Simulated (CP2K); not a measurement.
# MNDO run of CH4F2OSi (SMILES CO[SiH](F)F)

What is the vertical electron affinity of CH4F2OSi at MNDO? 

Program for the calculation: CP2K 2026.2.

5 further runs of the same task are left out: 1 that didn't finish, 4 set aside as unsound or not needed.

### Step 1. The structure to begin with

CH4F2OSi: 9 atoms, total charge 0, spin state singlet. SMILES: `CO[SiH](F)F`. Geometry: relaxed at GFN2-xTB. This is one conformer, not always the lowest.

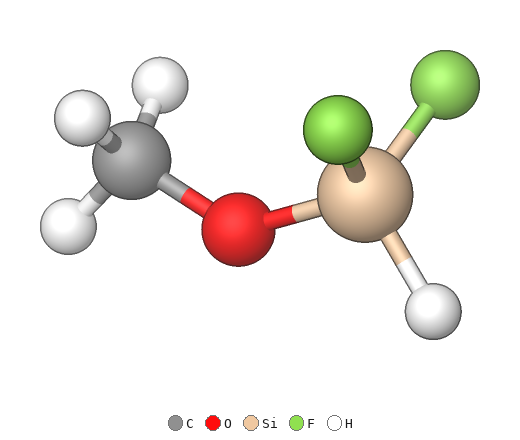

The structure, seen from a chosen angle (carbon grey, oxygen red, silicon light orange, fluorine green, hydrogen white).

### Step 2. Energy and gradient at MNDO

qs.inp reads:

```
&FORCE_EVAL
    METHOD Quickstep
    &DFT
        &QS
            METHOD MNDO
            EPS_DEFAULT 1.0E-10
            &SE
                &COULOMB
                    CUTOFF [angstrom] 50
                    RC_RANGE [angstrom] 0
                &END
                &EXCHANGE
                    CUTOFF [angstrom] 50
                    RC_RANGE [angstrom] 0
                &END
            &END
        &END
        &POISSON
            PERIODIC NONE
            POISSON_SOLVER ANALYTIC
        &END
        &SCF
            SCF_GUESS ATOMIC
            EPS_SCF 1.0E-06
            MAX_SCF 80
            &DIAGONALIZATION
                ALGORITHM STANDARD
            &END
            &MIXING
                METHOD DIRECT_P_MIXING
                ALPHA 0.4
            &END
        &END
        &PRINT
            &MOMENTS
                PERIODIC F
                REFERENCE COM
                MAX_MOMENT 1
            &END
            &MO ON
                ENERGIES T
                OCCUPATION_NUMBERS T
                NDIGITS 6
                &EACH
                    QS_SCF 0
                &END
                ADD_LAST NUMERIC
            &END
            &HIRSHFELD OFF
            &END
        &END
    &END
    &SUBSYS
        &CELL
            ABC 13.6 12.6 14.2
            PERIODIC NONE
        &END
        &COORD
            C      5.910785     6.067300     8.140385
            O      6.991755     6.532340     7.368855
            Si     7.263765     6.685380     5.807055
            F      7.101365     5.311110     5.010405
            F      6.163285     7.577240     5.070065
            H      5.019255     6.666890     7.950335
            H      5.696625     5.022760     7.906985
            H      6.193665     6.155730     9.189595
            H      8.580745     7.233320     5.714595
        &END
    &END
    &PRINT
        &FORCES ON
        &END
    &END
&END
&GLOBAL
    PROJECT qs
    RUN_TYPE ENERGY_FORCE
    PRINT_LEVEL MEDIUM
&END
```

Launch:

```console
$ OMP_NUM_THREADS=1 cp2k.psmp qs.inp > qs.out
```

What it wrote:

```text
CP2K| version string:                                       CP2K version 2026.2
[...]
 GLOBAL| Method name                                                        CP2K
[...]
 GLOBAL| Run type                                                   ENERGY_FORCE
[...]
                             - Atoms:                                          9
[...]
                             - Spherical basis functions:                     24
[...]
 Number of electrons:                                                         32
[...]
     1 P_Mix/Diag. 0.40E+00    0.0     0.78005634       -50.9253405555 -5.09E+01
[...]
    17 DIIS/Diag.  0.14E-06    0.0     0.00000018       -57.2916709028 -2.42E-12
  *** SCF run converged in    17 steps ***
  Core-core repulsion energy [eV]:                           2437.16194712140305
  Core Hamiltonian energy [eV]:                             -2633.70657315779908
  Two-electron integral energy [eV]:                        -2724.88204536388821
  Electronic energy [eV]:                                   -3996.14759583974319
  Total energy [eV]:                                        -1558.98564871834014
  Atomic reference energy [eV]:                              1547.57036980086536
  Heat of formation [kcal/mol]:                              -263.24260634755916
[...]
 SE_DIPOLE| Moment [Debye]         -0.47919534      -0.16066278      -1.50995994
 SE_DIPOLE| Derivative [a.u.]       0.00000000       0.00000000       0.00000000
 ENERGY| Total FORCE_EVAL ( QS ) energy [hartree]            -57.291670902754298
 FORCES| Atomic forces [hartree/bohr]
 FORCES|   Atom     x               y               z               |f|
 FORCES|      1  4.20160837E-02  1.75834717E-02 -2.57721599E-02   5.23329150E-02
 FORCES|      2 -4.16551921E-02 -1.84776480E-02  5.14364196E-02   6.87188749E-02
 FORCES|      3  3.80738389E-02  1.70938065E-02 -4.93167430E-02   6.46061651E-02
 FORCES|      4 -4.75578791E-04 -3.84484478E-03  6.15708599E-03   7.27452504E-03
 FORCES|      5 -2.94861140E-03  2.10526846E-03  6.26978912E-03   7.24132033E-03
 FORCES|      6 -1.74930647E-02  1.06591824E-02 -2.50763314E-03   2.06376769E-02
 FORCES|      7 -4.98225214E-03 -1.94890959E-02 -3.23786906E-03   2.03747759E-02
 FORCES|      8  2.87608684E-03  7.02805338E-04  1.98153414E-02   2.00353080E-02
 FORCES|      9 -1.54113103E-02 -6.33294564E-03 -2.84423105E-03   1.69027907E-02
 FORCES| Sum     1.49880108E-15 -1.81799020E-15 -7.77156117E-16
 FORCES| Total atomic force                                       2.48102090E-15
[...]
```

Run time: 0.28 s. Hardware: 1 thread of Arm Neoverse V1, shared host.

### Step 3. The doublet anion, same level

qs.inp reads:

```
&GLOBAL
  PROJECT_NAME qs
  RUN_TYPE ENERGY_FORCE
  PRINT_LEVEL MEDIUM
&END
&FORCE_EVAL
  METHOD Quickstep
  &DFT
    CHARGE -1
    MULTIPLICITY 2
    LSD T
    &QS
      METHOD MNDO
      EPS_DEFAULT 1.0E-10
      &SE
        &COULOMB
          CUTOFF [angstrom] 50
          RC_RANGE [angstrom] 0
        &END
        &EXCHANGE
          CUTOFF [angstrom] 50
          RC_RANGE [angstrom] 0
        &END
      &END
    &END
    &POISSON
      PERIODIC NONE
      POISSON_SOLVER ANALYTIC
    &END
    &SCF
      SCF_GUESS ATOMIC
      EPS_SCF 1.0E-06
      MAX_SCF 40
      &OT ON
        MINIMIZER DIIS
        PRECONDITIONER FULL_SINGLE_INVERSE
      &END
      &OUTER_SCF
        EPS_SCF 1.0E-06
        MAX_SCF 8
      &END
    &END
    &PRINT
      &MOMENTS
        PERIODIC F
        REFERENCE COM
        MAX_MOMENT 1
      &END
      &MO_CUBES
        NLUMO 5
        NHOMO -1
        WRITE_CUBE F
      &END
      &HIRSHFELD OFF
      &END
    &END
  &END
  &SUBSYS
    &CELL
      ABC [angstrom] 13.6 12.6 14.2
      PERIODIC NONE
    &END
    &COORD
      C      5.910785     6.067300     8.140385
      O      6.991755     6.532340     7.368855
      Si     7.263765     6.685380     5.807055
      F      7.101365     5.311110     5.010405
      F      6.163285     7.577240     5.070065
      H      5.019255     6.666890     7.950335
      H      5.696625     5.022760     7.906985
      H      6.193665     6.155730     9.189595
      H      8.580745     7.233320     5.714595
    &END
  &END
  &PRINT
    &FORCES ON
    &END
  &END
&END
```

Launch:

```console
$ OMP_NUM_THREADS=1 cp2k.psmp qs.inp > qs.out
```

What it wrote:

```text
CP2K| version string:                                       CP2K version 2026.2
[...]
 GLOBAL| Method name                                                        CP2K
[...]
 GLOBAL| Run type                                                   ENERGY_FORCE
[...]
                             - Atoms:                                          9
[...]
                             - Spherical basis functions:                     24
[...]
 Number of electrons:                                                         17
[...]
     1 OT DIIS     0.80E-01    0.0     0.15517349       -51.7447037880 -5.17E+01
[...]
    38 OT DIIS     0.80E-01    0.0     0.00000090       -57.2474278039 -4.10E-10
  *** SCF run converged in    38 steps ***
  Core-core repulsion energy [eV]:                           2437.16194712140305
  Core Hamiltonian energy [eV]:                             -2657.00375304686577
  Two-electron integral energy [eV]:                        -2675.87985369627313
  Electronic energy [eV]:                                   -3994.94367989500233
  Total energy [eV]:                                        -1557.78173277359951
  Atomic reference energy [eV]:                              1547.57036980086536
  Heat of formation [kcal/mol]:                              -235.47964291862752
[...]
 SE_DIPOLE| Moment [Debye]          3.93367688       1.66287414      -1.47401520
 SE_DIPOLE| Derivative [a.u.]       0.00000000       0.00000000       0.00000000
 *** WARNING in qs_scf_post_se.F:140 :: Printing of MO cube files not ***
 *** implemented for Semi-Empirical method.                           ***
 ENERGY| Total FORCE_EVAL ( QS ) energy [hartree]            -57.247427804209195
 FORCES| Atomic forces [hartree/bohr]
 FORCES|   Atom     x               y               z               |f|
 FORCES|      1  5.39049560E-02  2.28391943E-02 -3.92077490E-02   7.04600643E-02
 FORCES|      2 -6.40995815E-02 -2.86754336E-02  8.72078093E-02   1.11965347E-01
 FORCES|      3  5.54059910E-02  2.41850357E-02 -4.87694327E-02   7.76736593E-02
 FORCES|      4 -1.80232596E-02 -2.37634710E-02 -5.01329944E-03   3.02435715E-02
 FORCES|      5 -2.96066863E-02  4.29769877E-03 -4.29877664E-03   3.02242546E-02
 FORCES|      6 -2.19441117E-02  9.37596928E-03  2.94076798E-04   2.38650230E-02
 FORCES|      7 -8.99468130E-03 -2.18493085E-02 -4.68020037E-04   2.36329350E-02
 FORCES|      8  4.71434109E-04 -3.61396319E-04  2.26089748E-02   2.26167769E-02
 FORCES|      9  3.28859393E-02  1.39517114E-02 -1.23535831E-02   3.77987602E-02
 FORCES| Sum     4.71844785E-16 -1.68615122E-15 -7.49400542E-16
 FORCES| Total atomic force                                       1.90455890E-15
[...]
```

Run time: 1.5 s. Hardware: 1 thread of Arm Neoverse V1, shared host.

### Step 4. Results

At MNDO:

```
                                                   quantity            value
                             singlet CH4F2OSi: total energy     -57.29167 Eh
                            singlet CH4F2OSi: dipole moment           1.59 D
                              singlet CH4F2OSi: HOMO energy        -12.10 eV
singlet CH4F2OSi: heat of formation at this unrelaxed shape  -263.2 kcal/mol
                 singlet CH4F2OSi: largest force on an atom       3.534 eV/Å
                                doublet anion: total energy     -57.24743 Eh
   doublet anion: heat of formation at this unrelaxed shape  -235.5 kcal/mol
                    doublet anion: largest force on an atom       5.757 eV/Å
          vertical electron affinity (to the doublet anion)        -1.204 eV
```

What this shows: The anion lies 1.20 eV (28 kcal/mol) above the neutral: the electron isn't bound at this level. The largest force (singlet CH4F2OSi) is 3.53 eV/Å: the shape isn't a stationary point for this species at this level.
